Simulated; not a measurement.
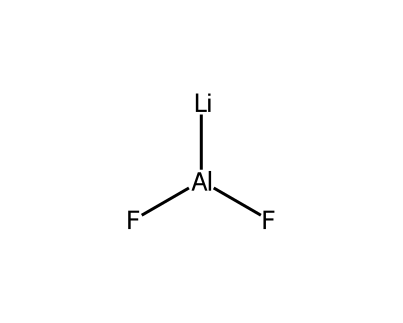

Simulated data, not a measurement (program: the program).

2D structure.

> Write the SMILES.

[Li][Al]([F])[F]

> What is the molecular formula?

AlLiF2.

> An optimisation with PBE0-D4/def2-TZVP gave a structure of which point group?

C2v.

Time and hardware: the PBE0-D4/def2-TZVP relaxation behind this (4 atoms in its input) took 8.5 s on 2 threads of Arm Neoverse V2. The host was shared with other jobs. The program was a development build.
